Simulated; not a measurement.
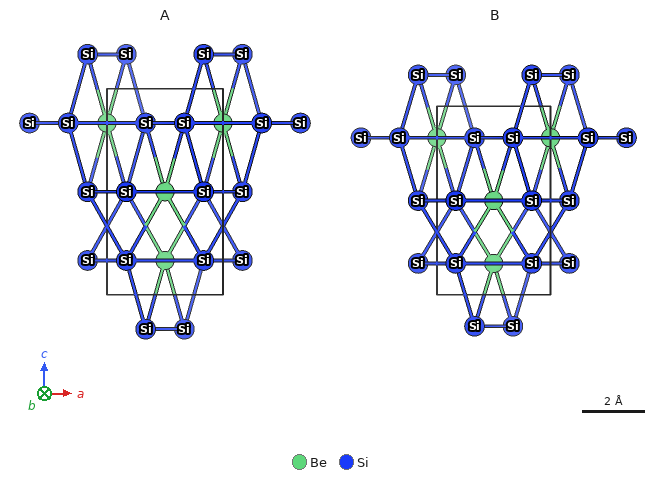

Two geometries of solid BeSi2 (a generated structure, set up in P6_422), drawn at one scale. One is the start of a relaxation, the other its converged end. A ball-and-stick model of the cell of the calculation, seen along the b axis.

Level of theory: DFT, PAW plane waves, PBE. Settings: plane-wave cutoff 420 eV; k-point mesh 8 × 8 × 5; occupations fermi dirac; smearing width 0.0135 eV; no spin polarisation; cell and atoms relaxed; force threshold 0.03 eV/Å; at most 60 steps.

### Which of the two is the end point?

Structure A is the relaxed one. The start is a swapped structure. The energy falls by 0.832 eV per cell of the calculation in 6 accepted moves (8 points after the start). Largest force component: 0.38 eV/Å at the start, 0.00054 eV/Å at the end. Pressure: 18.44 GPa at the start and 0.02 GPa at the end. The SCF was repeated twice at an unchanged geometry on a basis and grid sized afresh for the cell, which shifted the energy by 7.2 meV per cell of the calculation at most. The largest moves relative to the cell, 0.008 Å, are those of Si atoms. Be stays in place. The drawn cell changes as follows: a = b 4.284 → 4.379 Å (+2.2 %), c 6.158 → 6.735 Å (+9.4 %); the volume changes by +14.3 %. Near-neighbour distances that change, for instance: Si–Si 2.392 → 2.576 Å, Be–Si 2.398 → 2.577 Å, Si–Si 2.457 → 2.528 Å, Be–Si 2.469 → 2.528 Å. The space group stays P6_422 (No. 181).

The run behind this (9 atoms in its input) took 2.4 min of wall time on 2 threads (processor not recorded). Launch command: `dft run input.yaml --threads 2 --pin off --max-ram 2560MiB --backend cpu --events-out ev --progress --plain --runs-dir out`. The program was a development build.
